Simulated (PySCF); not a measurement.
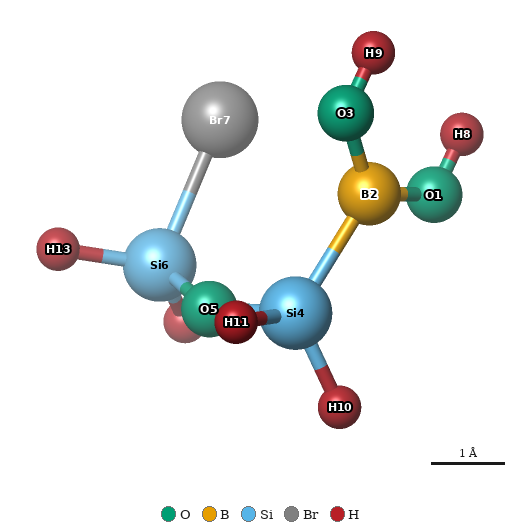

*The structure as given in the input (ball-and-stick view, seen at a tilt; atoms are numbered from 1 in the order of the input).*

Bond lengths as drawn: Br–Si 2.21 Å, B–O 1.35 Å, B–Si 1.97 Å, H–O 0.96 Å, H–Si 1.45 to 1.47 Å and O–Si 1.59 to 1.66 Å.

Run report: BSi2H6BrO3, NMR shielding calculation

System: BSi2H6BrO3, SMILES OB(O)[SiH2]O[SiH2]Br.
Method: GIAO CAM-B3LYP/pcSseg-1 NMR shielding, non-relativistic, IEF-PCM dimethylsulfoxide (PySCF 2.14.0).

The geometry comes from this level: GFN2-xTB. Figures and captions count atoms from 1; the log counts them from 0 in places.

The input:
```
{"job": {"xc": "CAM-B3LYP", "basis": "pcSseg-1", "solvent": "dimethylsulfoxide", "kind": "nmr", "pop": false}, "charge": 0, "multiplicity": 1}
O     -1.597059    -0.363499    -1.400465
B     -1.483099     0.142742    -0.151709
O     -2.119524    -0.376623     0.920398
Si    -0.163364     1.576316     0.131160
O      1.272959     0.747233     0.253349
Si     2.166409    -0.568602     0.152198
Br     0.845276    -2.338173     0.098197
H     -2.107976    -1.167702    -1.525076
H     -2.632898    -1.180069     0.801736
H      0.148052     2.505084    -0.962684
H     -0.142271     2.316296     1.397363
H      2.879860    -0.595164    -1.111007
H      2.929247    -0.697354     1.378812
```

The first line tells a small driver script what to run in PySCF; the rest is the geometry in Å.

Run on 1 CPU thread, shared host.

Launched with:
```bash
OMP_NUM_THREADS=1 python <driver script> task.json out
```

What the program printed:
```
coarse grid: 55712 points
cycle   1  E = -3407.0096905484  dE = -2.210e-01  |g| = 1.335e+00  |ddm| = 3.375e+00
cycle   2  E = -3406.8816985103  dE =  1.280e-01  |g| = 1.505e+00  |ddm| = 1.553e+00
cycle   3  E = -3407.2442640040  dE = -3.626e-01  |g| = 1.905e-01  |ddm| = 9.860e-01
cycle   4  E = -3407.2494636504  dE = -5.200e-03  |g| = 6.585e-02  |ddm| = 1.506e-01
cycle   5  E = -3407.2501115106  dE = -6.479e-04  |g| = 1.821e-02  |ddm| = 4.487e-02
cycle   6  E = -3407.2501649220  dE = -5.341e-05  |g| = 2.595e-03  |ddm| = 1.332e-02
cycle   7  E = -3407.2501664492  dE = -1.527e-06  |g| = 5.747e-04  |ddm| = 4.137e-03
final grid: 113992 points
cycle   8  E = -3407.2501775743  dE = -1.030e-07  |g| = 4.635e-04  |ddm| = 1.362e-03
cycle   9  E = -3407.2501775837  dE = -9.401e-09  |g| = 4.285e-04  |ddm| = 6.538e-04
cycle  10  E = -3407.2501776033  dE = -1.954e-08  |g| = 5.450e-05  |ddm| = 2.477e-04
cycle  11  E = -3407.2501776039  dE = -5.666e-10  |g| = 1.753e-05  |ddm| = 5.287e-05
```

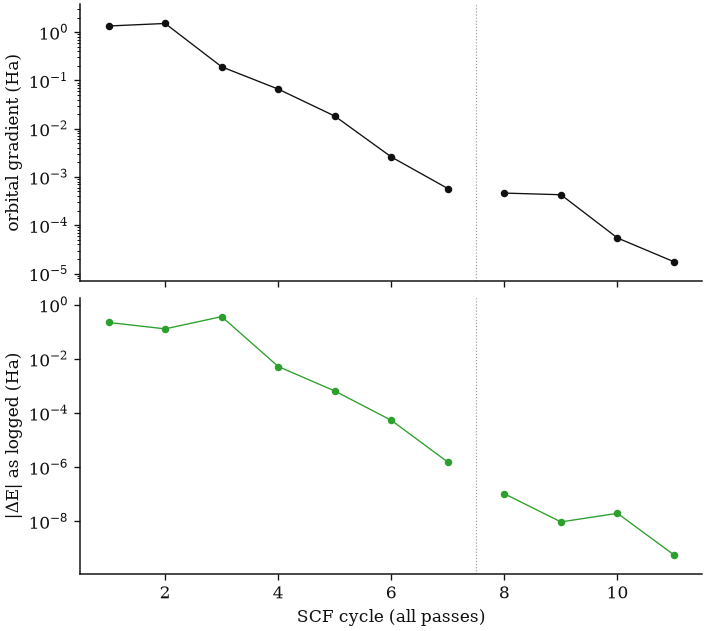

*Convergence of the self-consistent field: orbital gradient and size of the energy change against the SCF cycle. The dotted line marks the change from a coarse to the final integration grid.*

The first 7 cycles use a coarse grid, the final grid takes over at cycle 8, and the field converges after 11 cycles in all.

```
converged SCF energy = -3407.2501776039

GIAO shielding tensors (ppm)
atom      isotropic    diamagn.    paramagn.     s11        s22        s33       span
  0 O      192.047     391.721    -199.674     77.699    224.194    274.249    196.550
  1 B       70.896     201.559    -130.663     54.537     60.622     97.529     42.991
  2 O      193.107     390.369    -197.263     78.715    227.806    272.799    194.083
  3 Si     369.209     878.678    -509.469    335.826    353.906    417.895     82.069
  4 O      303.119     401.527     -98.408    223.624    309.008    376.725    153.101
  5 Si     367.683     878.941    -511.258    339.476    351.512    412.061     72.585
  6 Br    2585.756    3129.782    -544.026   2251.940   2692.151   2813.177    561.238
  7 H       26.418      31.719      -5.301     20.846     23.123     35.286     14.440
  8 H       26.310      31.237      -4.927     20.728     22.853     35.350     14.622
  9 H       26.658      28.565      -1.907     23.343     24.837     31.793      8.450
 10 H       26.696      28.610      -1.913     23.333     24.908     31.848      8.516
 11 H       26.159      28.500      -2.341     21.592     24.417     32.469     10.877
 12 H       26.224      28.149      -1.925     21.446     24.495     32.731     11.285
```

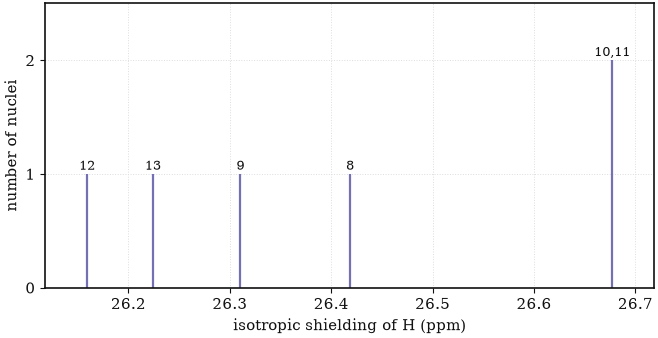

*Isotropic shieldings of the hydrogen nuclei in this fixed geometry, labelled by atom number; shielding grows to the right, so chemical shift grows to the left.*

The least shielded is H12 (26.2 ppm), the most shielded H11 (26.7 ppm).

Summary:

- outcome: converged
- total energy: −3407.250178 hartree
- HOMO: −9.53 eV
- LUMO: 0.61 eV
- dipole moment: 3.04 D
- isotropic shielding, O: 192.0 to 303.1 ppm
- isotropic shielding, B: 70.9 ppm
- isotropic shielding, Si: 367.7 to 369.2 ppm
- isotropic shielding, Br: 2585.8 ppm
- isotropic shielding, H: 26.2 to 26.7 ppm
- wall time: 30 s
- peak memory: 1.1 GiB

Remarks:

Spin–orbit coupling is left out, which matters for the heavy atoms.

Hardware: one thread of Intel Xeon 6975P-C. The machine was shared with other jobs.
